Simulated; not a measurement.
## Nudged elastic band of C₃H₆ClFOSi (part 1 of 2)

System: C₃H₆ClFOSi, SMILES CCC(=O)[SiH](F)Cl.
Method: RKS BLYP-D4/6-31G.

It belongs to a series of runs on one base structure; here: band between the two ends.

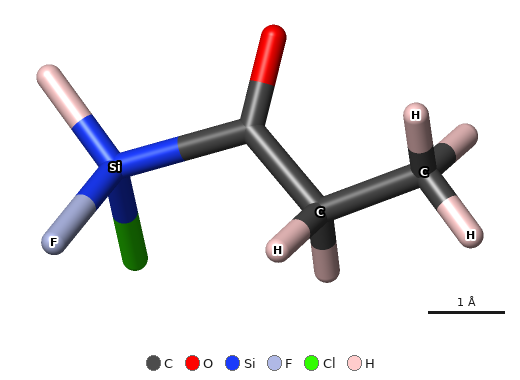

*The input geometry (stick view, seen at a tilt).*

Summary:

```json
{"quantity": "outcome", "value": "converged"}
{"quantity": "highest image above the start", "value": "0.085 eV"}
{"quantity": "highest image above the end", "value": "0.085 eV"}
{"quantity": "hardware", "value": "1 thread of Arm Neoverse V1, 24 GiB of memory available, shared host"}
{"quantity": "wall time", "value": "14 min"}
{"quantity": "peak memory", "value": "0.15 GiB"}
```

Notes:

Whether the highest image is a saddle point, and of what order, was not checked.

Input file:
```yaml
crystal:
  periodic: [false, false, false]
  atoms:
    - { symbol: C, position_ang: [0.399224, -1.473512, 1.491972] }
    - { symbol: C, position_ang: [-0.349709, -0.544289, 0.516225] }
    - { symbol: C, position_ang: [0.552959, 0.415943, -0.23175] }
    - { symbol: O, position_ang: [1.796477, 0.477832, -0.106738] }
    - { symbol: Si, position_ang: [-0.252735, 1.658571, -1.533812] }
    - { symbol: F, position_ang: [-1.601827, 2.462192, -0.84164] }
    - { symbol: Cl, position_ang: [-0.986219, 0.459777, -3.237192] }
    - { symbol: H, position_ang: [1.139145, -2.090078, 0.957262] }
    - { symbol: H, position_ang: [-0.308542, -2.143784, 2.004791] }
    - { symbol: H, position_ang: [0.94146, -0.890098, 2.253153] }
    - { symbol: H, position_ang: [-1.117717, 0.066106, 1.035311] }
    - { symbol: H, position_ang: [-0.914077, -1.119097, -0.247131] }
    - { symbol: H, position_ang: [0.721861, 2.685636, -2.04575] }
basis:
  gaussian: { orbitals: "6-31G" }
hamiltonian:
  xc: blyp
  dispersion: d4
neb:
  order_check: false
  images: 7
  f_tol: 0.05
  max_iterations: 47
  final_atoms:
    - { symbol: C, position_ang: [0.40500123, -1.48776818, 1.47711849] }
    - { symbol: C, position_ang: [-0.33711709, -0.60468138, 0.45434809] }
    - { symbol: C, position_ang: [0.52449865, 0.48089272, -0.15871358] }
    - { symbol: O, position_ang: [1.73496443, 0.66761827, 0.09727893] }
    - { symbol: Si, position_ang: [-0.28075849, 1.69198512, -1.49039645] }
    - { symbol: F, position_ang: [-1.78832198, 2.28705822, -0.92682259] }
    - { symbol: Cl, position_ang: [-0.6607667, 0.51601711, -3.32015919] }
    - { symbol: H, position_ang: [-0.27134374, -2.25446957, 1.88574439] }
    - { symbol: H, position_ang: [0.79126852, -0.88254215, 2.31223759] }
    - { symbol: H, position_ang: [1.26387201, -1.99340841, 1.00901312] }
    - { symbol: H, position_ang: [-1.22159185, -0.10676388, 0.90313421] }
    - { symbol: H, position_ang: [-0.74638045, -1.20433107, -0.38522662] }
    - { symbol: H, position_ang: [0.60697545, 2.85559219, -1.84285538] }
  initial_path:
    images:
      - { positions_ang: [[0.399224, -1.473512, 1.491972], [-0.349709, -0.544289, 0.516225], [0.552959, 0.415943, -0.23175], [1.796477, 0.477832, -0.106738], [-0.252735, 1.658571, -1.533812], [-1.601827, 2.462192, -0.84164], [-0.986219, 0.459777, -3.237192], [1.139145, -2.090078, 0.957262], [-0.308542, -2.143784, 2.004791], [0.94146, -0.890098, 2.253153], [-1.117717, 0.066106, 1.035311], [-0.914077, -1.119097, -0.247131], [0.721861, 2.685636, -2.04575]] }
      - { positions_ang: [[0.40577823, -1.4623883, 1.49352401], [-0.3566583, -0.51416891, 0.53288898], [0.54436394, 0.39190175, -0.26614071], [1.80828199, 0.4029334, -0.18404122], [-0.24896864, 1.62828469, -1.54450247], [-1.53926993, 2.44991694, -0.82587794], [-1.02571843, 0.47784588, -3.19879641], [1.20320899, -1.82785633, 1.14161483], [-0.13041921, -2.21092686, 1.75226145], [0.67124143, -1.05861931, 2.29934395], [-1.06693985, 0.1278417, 1.08174321], [-0.95618997, -1.08428721, -0.18324204], [0.71158974, 2.64472156, -2.08407464]] }
      - { positions_ang: [[0.41233247, -1.45126459, 1.49507602], [-0.36360761, -0.48404882, 0.54955296], [0.53576888, 0.36786049, -0.30053142], [1.82008698, 0.3280348, -0.26134444], [-0.24520228, 1.59799839, -1.55519294], [-1.47671285, 2.43764188, -0.81011589], [-1.06521786, 0.49591476, -3.16040082], [1.26727297, -1.56563465, 1.32596766], [0.04770357, -2.27806973, 1.49973191], [0.40102286, -1.22714062, 2.3455349], [-1.0161627, 0.1895774, 1.12817542], [-0.99830293, -1.04947741, -0.11935308], [0.70131849, 2.60380712, -2.12239929]] }
      - { positions_ang: [[0.4188867, -1.44014089, 1.49662803], [-0.37055691, -0.45392873, 0.56621694], [0.52717382, 0.34381924, -0.33492213], [1.83189197, 0.2531362, -0.33864766], [-0.24143592, 1.56771208, -1.56588341], [-1.41415578, 2.42536682, -0.79435383], [-1.10471729, 0.51398364, -3.12200522], [1.33133696, -1.30341298, 1.51032049], [0.22582636, -2.34521259, 1.24720236], [0.13080429, -1.39566194, 2.39172585], [-0.96538554, 0.25131309, 1.17460763], [-1.0404159, -1.01466762, -0.05546411], [0.69104723, 2.56289268, -2.16072393]] }
      - { positions_ang: [[0.42544094, -1.42901719, 1.49818004], [-0.37750622, -0.42380864, 0.58288093], [0.51857876, 0.31977798, -0.36931284], [1.84369697, 0.1782376, -0.41595088], [-0.23766956, 1.53742577, -1.57657388], [-1.3515987, 2.41309176, -0.77859177], [-1.14421672, 0.53205252, -3.08360963], [1.39540094, -1.0411913, 1.69467332], [0.40394915, -2.41235545, 0.99467281], [-0.13941428, -1.56418325, 2.4379168], [-0.91460839, 0.31304879, 1.22103984], [-1.08252887, -0.97985783, 0.00842485], [0.68077597, 2.52197824, -2.19904857]] }
      - { positions_ang: [[0.42033101, -1.44370494, 1.49291465], [-0.36740894, -0.46902683, 0.55074772], [0.52005873, 0.36005667, -0.31666303], [1.81651383, 0.30058277, -0.28764343], [-0.24844179, 1.57606561, -1.55502953], [-1.46077952, 2.38158337, -0.81564948], [-1.02335422, 0.52804367, -3.14274702], [0.97871477, -1.34451087, 1.74244109], [0.50077899, -2.02990213, 1.324064], [0.21140729, -1.67148954, 2.08069088], [-0.99135425, 0.20809562, 1.14156343], [-0.99849176, -1.03597614, -0.08998802], [0.66232584, 2.60538172, -2.11000027]] }
      - { positions_ang: [[0.41522108, -1.45839268, 1.48764926], [-0.35731165, -0.51424501, 0.51861451], [0.52153871, 0.40033535, -0.26401321], [1.7893307, 0.42292793, -0.15933598], [-0.25921402, 1.61470545, -1.53348517], [-1.56996034, 2.35007499, -0.85270718], [-0.90249171, 0.52403481, -3.20188441], [0.5620286, -1.64783044, 1.79020886], [0.59760883, -1.6474488, 1.6534552], [0.56222886, -1.77879583, 1.72346496], [-1.06810012, 0.10314246, 1.06208702], [-0.91445466, -1.09209445, -0.18840088], [0.64387571, 2.68878521, -2.02095198]] }
      - { positions_ang: [[0.41011115, -1.47308043, 1.48238387], [-0.34721437, -0.5594632, 0.4864813], [0.52301868, 0.44061404, -0.21136339], [1.76214756, 0.5452731, -0.03102853], [-0.26998626, 1.65334529, -1.51194081], [-1.67914116, 2.31856661, -0.88976489], [-0.7816292, 0.52002596, -3.2610218], [0.14534243, -1.95115, 1.83797663], [0.69443868, -1.26499548, 1.98284639], [0.91305044, -1.88610212, 1.36623904], [-1.14484598, -0.00181071, 0.98261062], [-0.83041755, -1.14821276, -0.28681375], [0.62542558, 2.7721887, -1.93190368]] }
      - { positions_ang: [[0.40500123, -1.48776818, 1.47711849], [-0.33711709, -0.60468138, 0.45434809], [0.52449865, 0.48089272, -0.15871358], [1.73496443, 0.66761827, 0.09727893], [-0.28075849, 1.69198512, -1.49039645], [-1.78832198, 2.28705822, -0.92682259], [-0.6607667, 0.51601711, -3.32015919], [-0.27134374, -2.25446957, 1.88574439], [0.79126852, -0.88254215, 2.31223759], [1.26387201, -1.99340841, 1.00901312], [-1.22159185, -0.10676388, 0.90313421], [-0.74638045, -1.20433107, -0.38522662], [0.60697545, 2.85559219, -1.84285538]] }
```

Launched with:
```bash
dft run input.yaml --threads 1 --pin off --max-ram 2048MiB --backend cpu --events-out ev --progress --plain --runs-dir out
```

What the program printed:
```
Engine: dft, aarch64-unknown-linux-gnu
Functional definition: BLYP
  parameter beta = 0.0042
  parameter a = 0.04918
  parameter b = 0.132
  parameter c = 0.2533
  parameter d = 0.349
  exchange = b88_x(beta = beta)
  correlation = lyp_c(a = a, b = b, c = c, d = d)
1098 factors; integrals over basis functions are off by at most 1.5e-4 eV
mean field evaluation 1: about -28357.4875 eV, gradient 7.1e1 eV
mean field evaluation 2: about -28281.2931 eV, gradient 1.8e2 eV
mean field evaluation 4: about -28368.4640 eV, gradient 7.9e0 eV
mean field evaluation 8: about -28368.6620 eV, gradient 2.1e-1 eV
mean field evaluation 16: about -28368.6462 eV, gradient 5.4e-4 eV
mean field -28368.64621262 eV, -1042.5285193548 hartree, gradient 3.6e-5 eV, S^2 0.000000; 0 other end points of the search recorded, 0 dependent functions left out
the calculation of the forces begins
reference -28368.64656491 eV, -1042.5285323011 hartree; 36, 36 occupied and 47, 47 virtual orbitals, 1098 factors
1098 factors; integrals over basis functions are off by at most 1.5e-4 eV
mean field evaluation 32: about -28368.6463 eV, gradient 4.9e-4 eV
mean field -28368.64626787 eV, -1042.5285213851 hartree, gradient 3.5e-5 eV, S^2 0.000000; 0 other end points of the search recorded, 0 dependent functions left out
[... from here on the field's lines of each further geometry are left out, up to the last ...]
NEB iter   1: max|band force component| = 1.233e3 eV/Å  barrier→ = 357.5463 eV  barrier← = 357.5462 eV  Δτ_max = 0.2000 Å  (272 SCF iters)
NEB iter   2: max|band force component| = 3.148e2 eV/Å  barrier→ = 96.2575 eV  barrier← = 96.2574 eV  Δτ_max = 0.2000 Å  (221 SCF iters)
NEB iter   3: max|band force component| = 1.150e2 eV/Å  barrier→ = 49.2540 eV  barrier← = 49.2539 eV  Δτ_max = 0.1941 Å  (216 SCF iters)
NEB iter   4: max|band force component| = 8.911e1 eV/Å  barrier→ = 42.3603 eV  barrier← = 42.3602 eV  Δτ_max = 0.1983 Å  (211 SCF iters)
NEB iter   5: max|band force component| = 4.889e1 eV/Å  barrier→ = 26.3725 eV  barrier← = 26.3724 eV  Δτ_max = 0.2000 Å  (211 SCF iters)
NEB iter   6: max|band force component| = 2.729e1 eV/Å  barrier→ = 17.6257 eV  barrier← = 17.6256 eV  Δτ_max = 0.1986 Å  (216 SCF iters)
NEB iter   7: max|band force component| = 1.478e1 eV/Å  barrier→ = 12.5156 eV  barrier← = 12.5155 eV  Δτ_max = 0.2000 Å  (203 SCF iters)
NEB iter   8: max|band force component| = 8.384e0 eV/Å  barrier→ = 10.2085 eV  barrier← = 10.2084 eV  Δτ_max = 0.0998 Å  (209 SCF iters)
NEB iter   9: max|band force component| = 6.964e0 eV/Å  barrier→ = 8.9046 eV  barrier← = 8.9045 eV  Δτ_max = 0.1001 Å  (193 SCF iters)
NEB iter  10: max|band force component| = 8.097e0 eV/Å  barrier→ = 7.0576 eV  barrier← = 7.0575 eV  Δτ_max = 0.0499 Å  (194 SCF iters)
NEB iter  11: max|band force component| = 8.152e0 eV/Å  barrier→ = 6.2696 eV  barrier← = 6.2695 eV  Δτ_max = 0.1033 Å  (187 SCF iters)
NEB iter  12: max|band force component| = 7.300e0 eV/Å  barrier→ = 4.6261 eV  barrier← = 4.6260 eV  Δτ_max = 0.2000 Å  (193 SCF iters)
NEB iter  13: max|band force component| = 5.221e0 eV/Å  barrier→ = 2.5162 eV  barrier← = 2.5161 eV  Δτ_max = 0.1989 Å  (206 SCF iters)
NEB iter  14: max|band force component| = 2.669e0 eV/Å  barrier→ = 1.1803 eV  barrier← = 1.1802 eV  Δτ_max = 0.2000 Å  (197 SCF iters)
NEB iter  15: max|band force component| = 2.765e0 eV/Å  barrier→ = 0.5428 eV  barrier← = 0.5426 eV  Δτ_max = 0.1973 Å  (203 SCF iters)
NEB iter  16: max|band force component| = 1.201e0 eV/Å  barrier→ = 0.2129 eV  barrier← = 0.2128 eV  Δτ_max = 0.1962 Å  (197 SCF iters)
NEB iter  17: max|band force component| = 6.161e-1 eV/Å  barrier→ = 0.1401 eV  barrier← = 0.1400 eV  Δτ_max = 0.1387 Å  (196 SCF iters)
NEB iter  18: max|band force component| = 3.734e-1 eV/Å  barrier→ = 0.0961 eV  barrier← = 0.0960 eV  CI = image 6  Δτ_max = 0.1498 Å  (201 SCF iters)
NEB iter  19: max|band force component| = 3.638e-1 eV/Å  barrier→ = 0.1012 eV  barrier← = 0.1011 eV  CI = image 6  Δτ_max = 0.0761 Å  (196 SCF iters)
NEB iter  20: max|band force component| = 2.709e-1 eV/Å  barrier→ = 0.0864 eV  barrier← = 0.0862 eV  CI = image 6  Δτ_max = 0.0344 Å  (194 SCF iters)
NEB iter  21: max|band force component| = 8.306e-2 eV/Å  barrier→ = 0.0854 eV  barrier← = 0.0853 eV  CI = image 6  Δτ_max = 0.0751 Å  (185 SCF iters)
the calculation of the forces begins
reference -28368.61804835 eV, -1042.5274843369 hartree; 36, 36 occupied and 47, 47 virtual orbitals, 1098 factors
1098 factors; integrals over basis functions are off by at most 1.5e-4 eV
mean field evaluation 1312: about -28368.5765 eV, gradient 6.3e-2 eV
mean field -28368.56377152 eV, -1042.5254897003 hartree, gradient 1.4e-5 eV, S^2 0.000000; 1 other end points of the search recorded, 0 dependent functions left out
the calculation of the forces begins
reference -28368.56412602 eV, -1042.5255027279 hartree; 36, 36 occupied and 47, 47 virtual orbitals, 1098 factors
NEB iter  22: max|band force component| = 3.607e-2 eV/Å  barrier→ = 0.0847 eV  barrier← = 0.0846 eV  CI = image 6  Δτ_max = 0.0000 Å  (385 SCF iters)
```
